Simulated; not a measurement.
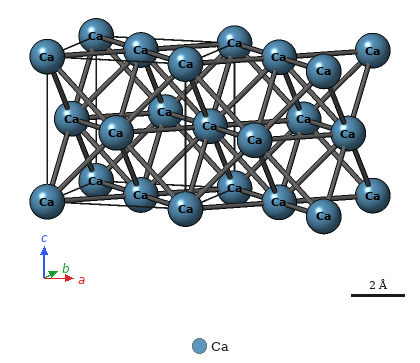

**Figure 1.** The structure as given in the input (ball-and-stick view of the cell 4 times as large as that of the calculation, set on its symmetry axes, repeated 2 × 1 × 1, seen slightly off an axis). Near neighbours in the crystal (not all of them lie inside the picture): Ca has 12 Ca at 3.94 Å.

**Single-point calculation of Ca**

System: Ca (Fm-3m, 1 atom in the cell).
Method: DFT, r2SCAN, all-electron PAW with datasets made for the crystal, scalar-relativistic, no spin polarisation.

It belongs to a series of runs on one base structure; here: crystal datasets.

Input:
```yaml
crystal:
  lattice:
    - [0.0, 2.783237146, 2.783237146]
    - [2.783237146, 0.0, 2.783237146]
    - [2.783237146, 2.783237146, 0.0]
  atoms:
    - { symbol: Ca, position: [0.0, 0.0, 0.0] }
kpoints:
  mp_grid: { grid: [16, 16, 16] }
scf:
  occupations: { method: fermi_dirac, width: 0.05 }
hamiltonian:
  xc: r2scan
  pseudopotentials: { kind: all_electron, datasets: crystal }
output:
  forces: true
  stress: true
  eigenvalues: true
```

Command:
```bash
dft run input.yaml --threads 1 --pin off --max-ram 3072MiB --backend cpu --events-out ev --progress --plain --runs-dir out
```

Log:
```
hamiltonian.pseudopotentials.datasets: crystal makes datasets for this crystal and solves the spheres of its atoms anew in each pass: cutoff 200.0 eV, the density's 1400.0 eV; recipe 9dce3f30fc6e.33.16, for an error of 0.50 meV an atom under PBE, 0.5 meV for the cell; an energy difference from a run of another recipe may be off by several times the error for the cell, under r2SCAN by more, where some 0.1 meV an atom stays at smaller errors; Ca in spheres of 1.376 Å, 10 of its electrons in bands
Engine: dft, aarch64-unknown-linux-gnu
Pseudopotentials: kind: all_electron
Pseudopotential: Ca, paw, valence charge 10, recommended cutoff 200 eV (normal), crystal/all_electron/r2scan/scalar/gaussian/Ca, Koelling and Harmon's equation, gaussian nucleus
Functional definition: r2SCAN
  parameter k0 = 0.174
  parameter k1 = 0.065
  parameter a1 = 4.9479
  exchange = r2scan_x(k0 = k0, k1 = k1, a1 = a1)
  correlation = r2scan_c
Crystal: 1 atoms, lattice volume = 43.120 Å³
Basis set: ecut = 200 eV, 283 PW (Γ), exchange–correlation on 75×75×75 points (27 copies of the dense FFT grid, shifted against one another)
Bands: 9, of which v1, the nominal top of the filled ones, is band 5 counted from 1 (4 counted from 0)
Symmetry: 48 space group operations
Space group: Fm-3m (ITA 225), of the structure as read, at distance tolerance 3.5e-5 Å
k-points: 145 of 4096
Non-local potential: Ca, projectors of the file, l = 0: 2, l = 1: 2, l = 2: 2
PAW form: soft (Blöchl's): semilocal exchange-correlation on the pseudo side does not see the compensation charge
PAW one-centre angular grid: Ca, 302 points (default); XC on its mesh's 1969 points in the sphere
Initial density: superposition of atomic densities (neutral atoms: chi_scale 0, normalization atom)
Initial wavefunctions: pseudopotential atomic-orbital guess
Functional: x = r2scan, c = r2scan; τ floored in thin density (d = 2e-4 eV/Å³)
iter 1 solved again at ethr=3.14e-4 eV; its pass at ethr=1.00e-1 eV (dr2=3.14e-2 eV) is discarded
SCF iter   1: F=—  HF=-18519.657009 eV  |F-HF|=—  |Δ(HF+E_count)|=         —  Δρ=8.65e-3  dr2=3.26e-2  dr2_τ=4.95e-4  ethr=3.14e-4  ⟨swp⟩=5.6  Hψ=9614  notcnv=0
preconditioner: auto → none  [metal: Δε(μ)=0.014 eV  Ē_g=3.950 eV  σ=0.050 eV  W_gap=0.07  n_scr=8 (ndim 8)  ℏωp=8.0 eV  f_vac=0.000  D(μ)=1.18/eV (n_scr^D=8)  sad-step TF]
SCF iter   2: F=—  HF=-18519.715914 eV  |F-HF|=—  |Δ(HF+E_count)|=   5.89e-2  Δρ=6.34e-3  dr2=1.81e-2  dr2_τ=9.85e-7  ethr=3.14e-4  ⟨swp⟩=3.1  Hψ=3003  notcnv=0  defer=1
iter 3 solved again at ethr=2.90e-6 eV; its pass at ethr=1.81e-4 eV (dr2=2.90e-4 eV) is discarded
SCF iter   3: F=—  HF=-18519.731966 eV  |F-HF|=—  |Δ(HF+E_count)|=   1.61e-2  Δρ=7.15e-4  dr2=2.79e-4  dr2_τ=1.04e-5  ethr=2.90e-6  ⟨swp⟩=2.0  Hψ=8801  notcnv=0
SCF iter   4: F=—  HF=-18519.732012 eV  |F-HF|=—  |Δ(HF+E_count)|=   4.63e-5  Δρ=1.54e-4  dr2=9.78e-6  dr2_τ=5.14e-8  ethr=2.79e-6  ⟨swp⟩=2.1  Hψ=2095  notcnv=0  defer=1
SCF iter   5: F=—  HF=-18519.732024 eV  |F-HF|=—  |Δ(HF+E_count)|=   1.21e-5  Δρ=6.45e-5  dr2=1.57e-6  dr2_τ=5.53e-9  ethr=9.78e-8  ⟨swp⟩=3.7  Hψ=2791  notcnv=0
SCF iter   6: F=—  HF=-18519.732026 eV  |F-HF|=—  |Δ(HF+E_count)|=   1.12e-6  Δρ=1.26e-5  dr2=6.54e-8  dr2_τ=1.04e-10  ethr=1.57e-8  ⟨swp⟩=3.1  Hψ=2275  notcnv=0
SCF iter   7: F=-18519.732026 eV  HF=-18519.732026 eV  |F-HF|=2.76e-9  |Δ(HF+E_count)|=   9.77e-8  Δρ=2.24e-6  dr2=1.42e-9  dr2_τ=8.69e-12  ethr=6.54e-10  ⟨swp⟩=4.0  Hψ=2900  notcnv=0
SCF 1 converged in 7 iterations: F = -18519.732026 eV  dr2 = 1.42e-9
  Residual-converged pass: ⟨swp⟩=4.5  Hψ=3543  notcnv=0  max |occ|·‖R‖ = 3.7e-6 eV (tolerance 3.7e-6 eV)  dr2=1.29e-9  dr2_τ=9.60e-12  dr2_onsite=1.70e-9  max |Δocc| = 5.4e-9
  greatest PAW one-centre occupation: 0.993 electrons in one spin orbital (limit 2), on the Ca atom at site 0 (counted from 0), in its partial waves of l = 0
```

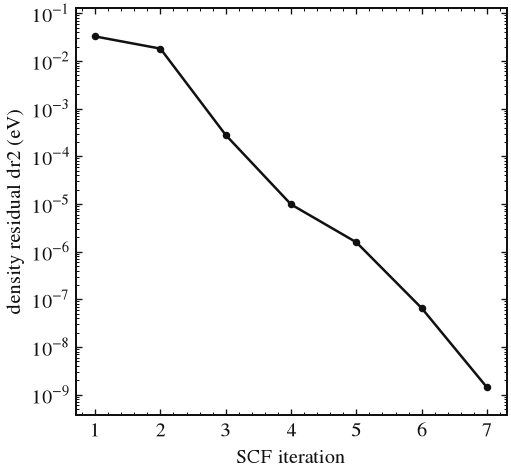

**Figure 2.** Convergence of the self-consistent field: density residual dr2 against the SCF iteration. The residual falls at every step.

```
SCF converged after 7 iterations
Free energy (F): -18519.732026 eV
Harris-Foulkes:  -18519.732026 eV  (|F-HF|=2.76e-9)
Internal energy: -18519.722233 eV  (E = F + TS)
E sigma→0 (E₀):  -18519.727130 eV
Entropy (-TS):   -0.009793 eV (-9.793 meV/atom)
Past the cutoff: the bands carry plane waves up to 2.50 times it, of which those up to 1.5 times it add -0.001171 eV an atom, each by itself; the spheres take 0.000619 eV an atom off the energy for waves past 2.50 times it
Past the cutoffs: a stress includes 0.0005 GPa for waves and charges beyond them, in addition to the slope of what the spheres take
In the spheres:  the bands' charges fall short by 3.3e-6 e at most (sound up to 1e-3)
Fermi energy:    5.104726 eV
--- Per-component energies (eV) ---
  E_band       = -183.125264
  E_kinetic    = 89.889495
  E_local      = -678.202676  (includes V_loc(G=0)·N_el)
  E_nonlocal   = 72.228115
  E_hartree    = 290.563747
  E_xc         = -41.345719
  E_vxc        = -60.610033  (∫ρ·V_xc dr)
  E_paw        = -18701.906739  (= ΣΔE_a)
  E_vpaw       = -1233.989636  (= ΣTr[D̂ρ^β])
  E_vtau       = 4.361588  (kinetic-family band-sum trace: ∫τ·v_τ [+ j·A + Jᵃ·Aᵃ] dr)
  E_ewald      = -593.017995
  E_smearing   = -0.009793  (= −TS)
  E_closure    = 1042.069540  (closes the sum)
  Σ components = -18519.732026   (vs F -18519.732026, Δ=0.00e0)
  The terms above E_closure are by the made datasets' own strengths, without shells solved beside the bands.
--- Forces (eV/Å), atoms counted from 1 ---
  atom   1  Ca    -0.00000000    -0.00000000    -0.00000000
  max |Σ_I F_I| component: 8.73e-33 eV/Å
--- Stress (GPa, compression-positive) ---
       -0.000549       0.000000       0.000000
       -0.000000      -0.000549      -0.000000
        0.000000       0.000000      -0.000549
  P = ⅓ Tr σ = -0.0005 GPa (-0.005 kbar)
--- Band table (eV; the first three rows and the last of 145) ---
  k-point 0: bands = ["-38.7618", "-18.7791", "-18.7791", "-18.7791", "0.8508", "7.7738", "7.7738"]
  k-point 1: bands = ["-38.7613", "-18.7843", "-18.7798", "-18.7798", "0.9203", "7.6919", "7.8004"]
  k-point 2: bands = ["-38.7599", "-18.7991", "-18.7818", "-18.7818", "1.1264", "7.4647", "7.8656"]
  k-point 144: bands = ["-38.7446", "-18.8669", "-18.8669", "-18.8292", "5.3700", "5.8688", "5.8688"]
```

Summary:

- outcome: converged
- space group (tolerance 0.01 Å): Fm-3m (225)
- electrons in bands (core shells apart): 10
- free energy: −18519.7320 eV
- Fermi energy: 5.105 eV
- pressure: 0.00 GPa
- largest force (length of the vector): under 0.001 eV/Å
- hardware: 1 thread of Arm Neoverse V1, 24 GiB of memory available, shared host
- wall time: 12 s
- peak memory: 0.4 GiB
